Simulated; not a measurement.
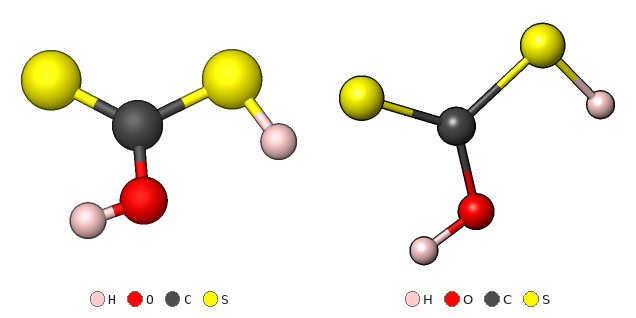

The same structure drawn twice, from different directions.

Computed geometry: PBE0-D4/def2-TZVP optimisation.

What does the picture show?

The molecule is CH₂OS₂. The point group is Cs. All atoms lie on one plane. Coordination: 1 O bent; 1 C trigonal planar; 1 S bent.

Time and hardware: the PBE0-D4/def2-TZVP run behind this (6 atoms in its input) took 20 s (wall time) on 2 threads of Intel Xeon Platinum 8488C. The host was shared, and the program was a development build.
